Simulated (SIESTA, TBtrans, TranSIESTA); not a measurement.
# Green-function transport: 13 atomic layers of ZnSe(001), Se-terminated, between Fe(100) leads, part 3 of 3

How much does the conductance of 13 atomic layers of ZnSe(001), Se-terminated, between Fe(100) leads change when one lead's moments are turned? The current runs along the third cell vector; the first and last atoms are layers of the leads.

SIESTA 5.4.2, TranSIESTA 5.4.2 and TBtrans 5.4.2; LDA, numerical atomic orbitals (SZP), PseudoDojo norm-conserving files converted to PSML; Green functions with half-infinite leads (the session's first sound run).

So far, conductance (G₀): step 4 (T(E) at 0 V, case parallel) 1.1e-4.

### 5. The second electrode, moments turned, case antiparallel

This step: LDA, numerical atomic orbitals (SZP), PseudoDojo norm-conserving files converted to PSML; periodic bulk run (SIESTA 5.4.2).

System of this step: principal layer of the right lead, moments turned. The cell holds 12 atoms: 12 Fe. Cell: a = 4.002 Å, b = 4.002 Å, c = 8.490 Å, α = 90.0°, β = 90.0°, γ = 90.0°. The structure's axis is c.

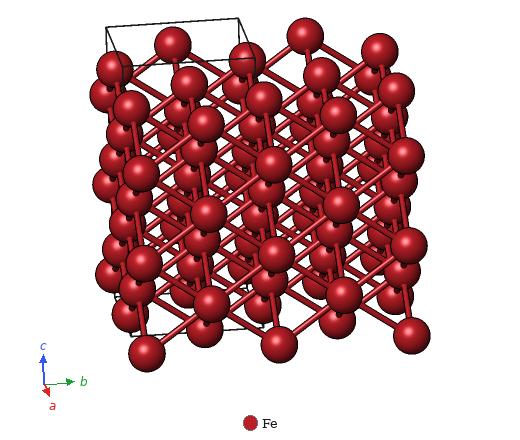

The cell of this step (iron red). 2×2×1 cells are drawn. Some periodic images of atoms are drawn too.

With opposed moments the two leads differ, so the upper one needs an electrode run of its own, started with the moments turned.

ELECR.fdf

```
SystemLabel ELECR
NumberOfAtoms 12
NumberOfSpecies 3
%block ChemicalSpeciesLabel
  1 26 Fe
  2 34 Se
  3 30 Zn
%endblock ChemicalSpeciesLabel
LatticeConstant 1.0 Ang
%block LatticeVectors
  4.002224 0.000000 0.000000
  0.000000 4.002224 0.000000
  0.000000 0.000000 8.490000
%endblock LatticeVectors
AtomicCoordinatesFormat Ang
%block AtomicCoordinatesAndAtomicSpecies
  0.000000 0.000000 0.707500 1
  2.001112 2.001112 0.707500 1
  2.001112 0.000000 2.122500 1
  0.000000 2.001112 2.122500 1
  0.000000 0.000000 3.537500 1
  2.001112 2.001112 3.537500 1
  2.001112 0.000000 4.952500 1
  0.000000 2.001112 4.952500 1
  0.000000 0.000000 6.367500 1
  2.001112 2.001112 6.367500 1
  2.001112 0.000000 7.782500 1
  0.000000 2.001112 7.782500 1
%endblock AtomicCoordinatesAndAtomicSpecies
%block DM.InitSpin
  1 -2.50
  2 -2.50
  3 -2.50
  4 -2.50
  5 -2.50
  6 -2.50
  7 -2.50
  8 -2.50
  9 -2.50
  10 -2.50
  11 -2.50
  12 -2.50
%endblock DM.InitSpin
XC.Functional LDA
XC.Authors PW92
PAO.BasisSize SZP
PAO.EnergyShift 0.01 Ry
PAO.SplitNorm 0.15
Mesh.Cutoff 300 Ry
ElectronicTemperature 300 K
Spin polarized
MaxSCFIterations 200
SCF.MustConverge true
SCF.DM.Tolerance 0.0001
SCF.H.Tolerance 0.001 eV
SCF.Mixer.Method Pulay
SCF.Mixer.Weight 0.05
SCF.Mixer.History 10
WriteMullikenPop 1
%block kgrid.MonkhorstPack
  6 0 0 0.0
  0 6 0 0.0
  0 0 12 0.0
%endblock kgrid.MonkhorstPack
Diag.ParallelOverK true
TS.HS.Save true
TS.DE.Save true
```

Started as:

```console
> OMP_NUM_THREADS=1 mpirun -n 4 siesta ELECR.fdf > antiparallel.lead2.out
```

What it wrote:

```text
[set-up: chosen lines alone; mixer, timer, moment and ruler lines and repeats of a warning are left out throughout]
                           *  WELCOME TO SIESTA  *
reinit: Reading from file ELECR.fdf
reinit: System Label: ELECR
Semicore shell(s) with  8 electrons included in the valence for Fe
Semicore shell(s) with 10 electrons included in the valence for Se
Semicore shell(s) with  8 electrons included in the valence for Zn
# WARNING: This information might be incomplete!
siesta: System type = bulk
initatomlists: Number of atoms, orbitals, and projectors:     12   156   216
redata: Spin configuration                          = collinear
redata: Mesh Cutoff                                 =   300.0000 Ry
redata: Max. number of SCF Iter                     =      200
Total number of electrons:   192.000000
siesta: k-grid: Number of k-points = 240
Attempting to read DM from file... Failed...
InitMesh: MESH = 48 x 48 x 90 = 207360
InitMesh: Mesh cutoff (required, used) =   300.000   310.579 Ry
[...]
iscf     Eharris(eV)        E_KS(eV)     FreeEng(eV)     dDmax    Ef(eV) dHmax(eV)
   scf:    1   -40806.938077   -40867.228611   -40867.249603  0.892436 -2.426901  6.960410
   scf:    2   -40871.279369   -40869.283731   -40869.305394  0.015385 -2.649530  6.248592
   scf:    3   -40880.724214   -40877.762590   -40877.790825  0.115674 -4.573122  0.364078
   scf:    4   -40877.848478   -40877.817742   -40877.845313  0.006258 -4.458700  0.126141
   scf:    5   -40877.887997   -40877.854292   -40877.878682  0.013098 -4.366631  0.210946
   scf:    6   -40877.861074   -40877.857735   -40877.881958  0.000575 -4.373612  0.174552
   scf:    7   -40877.871518   -40877.867502   -40877.891647  0.003557 -4.425974  0.019985
   scf:    8   -40877.867088   -40877.867305   -40877.891555  0.000572 -4.422663  0.008174
   scf:    9   -40877.868154   -40877.867714   -40877.891779  0.000712 -4.419264  0.006958
   scf:   10   -40877.868104   -40877.867900   -40877.891835  0.000553 -4.416265  0.007622
   scf:   11   -40877.868057   -40877.867971   -40877.891778  0.000574 -4.412603  0.014798
   scf:   12   -40877.867874   -40877.867926   -40877.891849  0.000570 -4.417502  0.001415
   scf:   13   -40877.867915   -40877.867921   -40877.891849  0.000029 -4.417934  0.000384
SCF Convergence by DM+H criterion
max |DM_out - DM_in|         :     0.0000286142
max |H_out - H_in|      (eV) :     0.0003836321
SCF cycle converged after 13 iterations
[...]
siesta: E_KS(eV) =           -40877.8679
[...]
Max    0.000000    constrained
[...]
siesta: Final energy (eV):
siesta:  Band Struct. =   -6903.850997
siesta:       Kinetic =   18905.332586
siesta:       Hartree =   10071.047358
siesta:         Edftu =       0.000000
siesta:       Eso     =       0.000000
siesta:    Ext. field =       0.000000
siesta:         Exch. =   -5308.667471
siesta:         Corr. =    -443.496560
siesta:     Bulk bias =       0.000000
siesta:   Exch.-corr. =   -5752.164031
siesta:  Ion-electron =  -40140.818307
siesta:       Ion-ion =  -23961.265527
siesta:       Ekinion =       0.000000
siesta: D3 dispersion =       0.000000
siesta:         Total =  -40877.867921
siesta:         Fermi =      -4.417934
[...]
WARNING: BASIS_ENTHALPY and BASIS_HARRIS_ENTHALPY files are deprecated. They will be removed in future releases.
[...]
Mulliken Atomic Populations:
Atom #   charge [q] valence [e]      Sz [e]  Species
     1     0.000000   16.000000   -2.106600  Fe
     2     0.000000   16.000000   -2.106600  Fe
     3     0.000000   16.000000   -2.106600  Fe
     4     0.000000   16.000000   -2.106600  Fe
     5     0.000000   16.000000   -2.106600  Fe
     6     0.000000   16.000000   -2.106600  Fe
     7    -0.000000   16.000000   -2.106600  Fe
     8    -0.000000   16.000000   -2.106600  Fe
     9    -0.000000   16.000000   -2.106600  Fe
    10    -0.000000   16.000000   -2.106600  Fe
    11    -0.000000   16.000000   -2.106600  Fe
    12    -0.000000   16.000000   -2.106600  Fe
-------------------------------------------
 Total     0.000000              -25.279204
[...]
Job completed
Job completed
```

It took 52 s on 4 MPI ranks of Arm Neoverse V1, shared host; peak memory 0.86 GiB.

Numbers from this step:

```
orbitals : 156
```

### 6. Self-consistent junction, 0 V, case antiparallel

This step: LDA, numerical atomic orbitals (SZP), PseudoDojo norm-conserving files converted to PSML; open system by non-equilibrium Green functions (TranSIESTA 5.4.2).

System of this step: 13 atomic layers of ZnSe(001), Se-terminated, between Fe(100) leads, antiparallel. The cell holds 47 atoms: 34 Fe, 7 Se and 6 Zn. Its edges and angles: a = 4.002 Å, b = 4.002 Å, c = 43.396 Å, α = 90.0°, β = 90.0°, γ = 90.0°. Regions: left electrode layer, 12 atoms (12 Fe); scattering region, 23 atoms (10 Fe, 7 Se and 6 Zn); right electrode layer, 12 atoms (12 Fe). The structure's axis is c.

Changed here: antiparallel.

DEV.fdf

```
SystemLabel DEV
NumberOfAtoms 47
NumberOfSpecies 3
%block ChemicalSpeciesLabel
  1 26 Fe
  2 34 Se
  3 30 Zn
%endblock ChemicalSpeciesLabel
LatticeConstant 1.0 Ang
%block LatticeVectors
  4.002224 0.000000 0.000000
  0.000000 4.002224 0.000000
  0.000000 0.000000 43.395970
%endblock LatticeVectors
AtomicCoordinatesFormat Ang
%block AtomicCoordinatesAndAtomicSpecies
  0.000000 0.000000 0.707500 1
  2.001112 2.001112 0.707500 1
  2.001112 0.000000 2.122500 1
  0.000000 2.001112 2.122500 1
  0.000000 0.000000 3.537500 1
  2.001112 2.001112 3.537500 1
  2.001112 0.000000 4.952500 1
  0.000000 2.001112 4.952500 1
  0.000000 0.000000 6.367500 1
  2.001112 2.001112 6.367500 1
  2.001112 0.000000 7.782500 1
  0.000000 2.001112 7.782500 1
  0.000000 0.000000 9.197500 1
  2.001112 2.001112 9.197500 1
  2.001112 0.000000 10.612500 1
  0.000000 2.001112 10.612500 1
  0.000000 0.000000 12.272485 2
  2.001112 0.000000 13.725485 3
  2.001112 2.001112 15.178485 2
  0.000000 2.001112 16.631485 3
  0.000000 0.000000 18.084485 2
  2.001112 0.000000 19.537485 3
  2.001112 2.001112 20.990485 2
  0.000000 2.001112 22.443485 3
  0.000000 0.000000 23.896485 2
  2.001112 0.000000 25.349485 3
  2.001112 2.001112 26.802485 2
  0.000000 2.001112 28.255485 3
  0.000000 0.000000 29.708485 2
  2.001112 0.000000 31.368470 1
  0.000000 2.001112 31.368470 1
  0.000000 0.000000 32.783470 1
  2.001112 2.001112 32.783470 1
  2.001112 0.000000 34.198470 1
  0.000000 2.001112 34.198470 1
  0.000000 0.000000 35.613470 1
  2.001112 2.001112 35.613470 1
  2.001112 0.000000 37.028470 1
  0.000000 2.001112 37.028470 1
  0.000000 0.000000 38.443470 1
  2.001112 2.001112 38.443470 1
  2.001112 0.000000 39.858470 1
  0.000000 2.001112 39.858470 1
  0.000000 0.000000 41.273470 1
  2.001112 2.001112 41.273470 1
  2.001112 0.000000 42.688470 1
  0.000000 2.001112 42.688470 1
%endblock AtomicCoordinatesAndAtomicSpecies
%block DM.InitSpin
  1 2.50
  2 2.50
  3 2.50
  4 2.50
  5 2.50
  6 2.50
  7 2.50
  8 2.50
  9 2.50
  10 2.50
  11 2.50
  12 2.50
  13 2.50
  14 2.50
  15 2.50
  16 2.50
  30 -2.50
  31 -2.50
  32 -2.50
  33 -2.50
  34 -2.50
  35 -2.50
  36 -2.50
  37 -2.50
  38 -2.50
  39 -2.50
  40 -2.50
  41 -2.50
  42 -2.50
  43 -2.50
  44 -2.50
  45 -2.50
  46 -2.50
  47 -2.50
%endblock DM.InitSpin
XC.Functional LDA
XC.Authors PW92
PAO.BasisSize SZP
PAO.EnergyShift 0.01 Ry
PAO.SplitNorm 0.15
Mesh.Cutoff 300 Ry
ElectronicTemperature 300 K
Spin polarized
MaxSCFIterations 200
SCF.MustConverge true
SCF.DM.Tolerance 0.002
SCF.H.Tolerance 0.03 eV
TS.SCF.DM.Tolerance 0.0001
TS.SCF.H.Tolerance 2.205e-04 Ry
SCF.Mixer.Method Pulay
SCF.Mixer.Weight 0.05
SCF.Mixer.History 10
WriteMullikenPop 1
%block kgrid.MonkhorstPack
  6 0 0 0.0
  0 6 0 0.0
  0 0 2 0.0
%endblock kgrid.MonkhorstPack
%block TS.Elecs
  Left
  Right
%endblock TS.Elecs
%block TS.Elec.Left
  HS ELEC.TSHS
  DM-init bulk
  chemical-potential Left
  semi-inf-direction -A3
  electrode-position 1
  bulk true
  Eta 0.0001 eV
  Out-of-core true
  tbt.Out-of-core false
%endblock TS.Elec.Left
%block TS.Elec.Right
  HS ELECR.TSHS
  DM-init bulk
  chemical-potential Right
  semi-inf-direction +A3
  electrode-position end -1
  bulk true
  Eta 0.0001 eV
  Out-of-core true
  tbt.Out-of-core false
%endblock TS.Elec.Right
%block TS.ChemPots
  Left
  Right
%endblock TS.ChemPots
%block TS.ChemPot.Left
  mu V/2
  contour.eq
    begin
      C-Left
      T-Left
    end
%endblock TS.ChemPot.Left
%block TS.Contour.C-Left
  part circle
  from -150.0 eV + V/2 to -10 kT + V/2
  points 40
  method g-legendre
%endblock TS.Contour.C-Left
%block TS.Contour.T-Left
  part tail
  from prev to inf
  points 10
  method g-fermi
%endblock TS.Contour.T-Left
%block TS.ChemPot.Right
  mu -V/2
  contour.eq
    begin
      C-Right
      T-Right
    end
%endblock TS.ChemPot.Right
%block TS.Contour.C-Right
  part circle
  from -150.0 eV - V/2 to -10 kT - V/2
  points 40
  method g-legendre
%endblock TS.Contour.C-Right
%block TS.Contour.T-Right
  part tail
  from prev to inf
  points 10
  method g-fermi
%endblock TS.Contour.T-Right
TS.Elecs.Neglect.Principal true
TS.Contours.Eq.Pole 2.5 eV
%block TS.Contours.nEq
  neq
%endblock TS.Contours.nEq
%block TS.Contour.nEq.neq
  part line
  from -|V|/2 - 5 kT to |V|/2 + 5 kT
  delta 0.02 eV
  method mid-rule
%endblock TS.Contour.nEq.neq
Diag.ParallelOverK true
SaveElectrostaticPotential true
DM.UseSaveDM true
SolutionMethod transiesta
TS.Voltage 0 eV
TS.SCF.dQ.Converge false
TS.Contours.nEq.Eta 0.005 eV
```

Started as:

```console
> OMP_NUM_THREADS=1 mpirun -n 4 siesta DEV.fdf > antiparallel.scf0.out
```

What it wrote:

```text
[...]
initatomlists: Number of atoms, orbitals, and projectors:     47   618   846
siesta: k-grid: Number of k-points = 46
ts: Voltage                                         =    0.0000 Volts
Attempting to read DM, EDM from TSDE file... Failed...
Attempting to read DM from file... Failed...
InitMesh: MESH = 48 x 48 x 480 = 1105920
[...]
iscf     Eharris(eV)        E_KS(eV)     FreeEng(eV)     dDmax    Ef(eV) dHmax(eV)
[...]
ts-scf:   16  -205909.122678  -205909.157087  -205909.157087  0.000192 -4.300577  0.010968
ts-q:   391.083   191.067     0.961   191.067     0.935  0.459E-01 -0.407E+01
ts-scf:   17  -205909.142511  -205909.149921  -205909.149921  0.000094 -4.300577  0.008427
ts-q:   391.082   191.067     0.961   191.067     0.935  0.456E-01 -0.408E+01
ts-scf:   18  -205909.147753  -205909.149028  -205909.149028  0.000177 -4.300577  0.015329
ts-q:   391.083   191.067     0.961   191.067     0.935  0.460E-01 -0.408E+01
ts-scf:   19  -205909.159118  -205909.153861  -205909.153861  0.000120 -4.300577  0.005960
[...]
Total charge                  [Q]  :    385.98151    390.06443    776.04595
Excess charge                [dQ]  :  4.59454E-02
siesta:         Total = -172989.924901
siesta:         Fermi =      -4.300577
Job completed
```

The job ended after 27 min (4 MPI ranks; peak memory 1.5 GiB).

Numbers from this step:

* orbitals: 618
* excess charge of the open region: 0.0459 e

The open region is not held to a fixed charge; it ends 0.046 electron over neutrality, which can shift levels.

### 7. T(E) at 0 V, case antiparallel

This step: LDA, numerical atomic orbitals (SZP), PseudoDojo norm-conserving files converted to PSML; open system by non-equilibrium Green functions (TBtrans 5.4.2).

TBT.fdf

```
TS.Voltage 0 eV
%block TBT.k
  8 0 0 0.0
  0 8 0 0.0
  0 0 1 0.0
%endblock TBT.k
%block TBT.Contour.line
  from -1.02 eV to 1.02 eV
  delta 0.04 eV
  method mid-rule
%endblock TBT.Contour.line
TBT.T.Bulk true
TBT.DOS.Gf true
TBT.T.Eig 3
TBT.Elecs.Eta 0.0001 eV
%include DEV.fdf
```

Started as:

```console
> OMP_NUM_THREADS=1 mpirun -n 4 tbtrans TBT.fdf > antiparallel.tbt0.out
```

What it wrote:

```text
[set-up: chosen lines alone; mixer, timer, moment and ruler lines and repeats of a warning are left out throughout]
                           *  WELCOME TO TBtrans  *
reinit: Reading from file TBT.fdf
reinit: System Label: DEV
tbt: Number of transport k-points = 34
tbt: Electronic temperature (reference)             =  300.0000 K
tbt: No applied bias
tbt:           >> Electrodes <<
tbt: >> Left
tbt:   Chemical shift                               =    0.000000 eV
tbt:   Electronic temperature                       =  300.000000 K
[...]
Right principal cell is perfect!
Region (23): [A]-device
  [ 13 -- 35 ]
  [ 1 -- 12 ]
  [ 13 -- 18 ]
  [ 36 -- 47 ]
  [ 29 -- 35 ]
Region (5): [TRI] device region
tbt: [memory] sum of electrode and sparse: 13.324 MB
tbt: Estimated file size of DEV.TBT_UP.nc: 4.136 MB
[...]
Currents (ensure entire Fermi function window):
Left -> Right, V [V] / I [A]:  0.00000     V /  0.00000     A
Left -> Right, V [V] / P [W]:  0.00000     V /  0.00000     W
[...]
tbt: Estimated file size of DEV.TBT_DN.nc: 4.136 MB
[...]
Currents (ensure entire Fermi function window):
Left -> Right, V [V] / I [A]:  0.00000     V /  0.00000     A
Left -> Right, V [V] / P [W]:  0.00000     V /  0.00000     W
```

Wall time 6.1 min (4 MPI ranks); peak memory 0.28 GiB.

This step gave:

```
transmission of spin up   : 4.01e-5
transmission of spin down : 3.87e-5
conductance               : 4.19e-5 G₀
conductance per area      : 2.03e10 S/m²
```

Each spin. Transmission against energy, zero at the Fermi level:

```tsv
energy (eV)	up	down
-1.000	5.1e-5	5.1e-5
-0.880	7.1e-5	7.0e-5
-0.760	2.1e-4	1.8e-4
-0.640	1.1e-4	1.1e-4
-0.520	5.8e-5	6.4e-5
-0.400	6.9e-5	6.8e-5
-0.280	2.2e-4	2.1e-4
-0.240	3.2e-4	3.3e-4
-0.160	1.9e-5	2.0e-5
-0.040	5.0e-5	2.7e-5
0.000	4.0e-5	3.9e-5
0.040	4.7e-5	4.5e-5
0.160	1.1e-4	1.0e-4
0.280	6.2e-4	6.9e-4
0.400	6.5e-5	6.5e-5
0.520	2.1e-4	1.3e-4
0.640	5.9e-5	6.2e-5
0.760	0.00179	0.00181
0.880	0.00200	0.00198
1.000	0.00264	0.00276
```

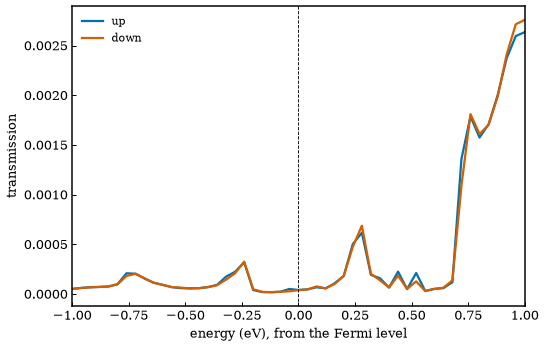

Transmission, plotted against energy.

The conductance is 4.2e-5 G0, 0.37 times that of the case parallel. The largest eigenchannels at the Fermi level pass 3.9e-5 and 3.8e-5 (means over the transverse mesh). Per area that is a resistance of 49.4 Ω µm².

### 8. Magnetoresistance

This step: magnetoresistance from the two alignments (SIESTA post-processed).

The two alignments give the magnetoresistance, (G parallel − G antiparallel) / G antiparallel.

This step gave:

```yaml
conductance_parallel: 1.12e-4 G₀
conductance_antiparallel: 4.19e-5 G₀
magnetoresistance: 167.3 %
```

### 9. Results

```
conductance, parallel     : 1.1e-4 G₀
conductance, antiparallel : 4.2e-5 G₀
magnetoresistance         : 167 %
```

**Reading.** Turning one lead's moments takes the conductance from 1.1e-4 to 4.2e-5 G0, a magnetoresistance of (1.12e-4 − 4.19e-5) / 4.19e-5 = 167 %. In the case parallel the junction passes 0.0040 % of what the lead's channels allow, which is tunnelling. Its spin polarisation (up − down)/(up + down) at the Fermi level is 90 %, and it runs from 44 to 94 % within 0.08 eV. The geometry stands as built, unrelaxed. In the case parallel T(E), summed over spins, doesn't run one way near the Fermi level; it lies from 2.0e-4 to 3.1e-4 within 0.08 eV. The transverse mesh and the energy step were not refined, so the conductance is not shown to be converged. TranSIESTA warns that the electrodes have fewer than the 20 k-points along the current that it recommends. The barrier is strained to the lead's lattice, with one termination and registry; semilocal functionals give it too small a gap. Moments are collinear throughout. Of the session's 8 records, 1 is not shown: repeated electrode runs and relaxations, cycles of the same form as earlier ones, some side tests of settings, or summaries that rest on unsound runs.

[Logs are printed without paths, hosts, clocks, repeated set-up lines and the standing remarks that a program may print on its own settings, such as how far it seeks lower states.]

[Hosts, paths, dates, database ids (printed as entryN), source tags and the programs' standing remarks are cut or masked in the printed files.]

[The hand estimate by Mott's formula is printed only where it lies within 25 % of the full integral.]
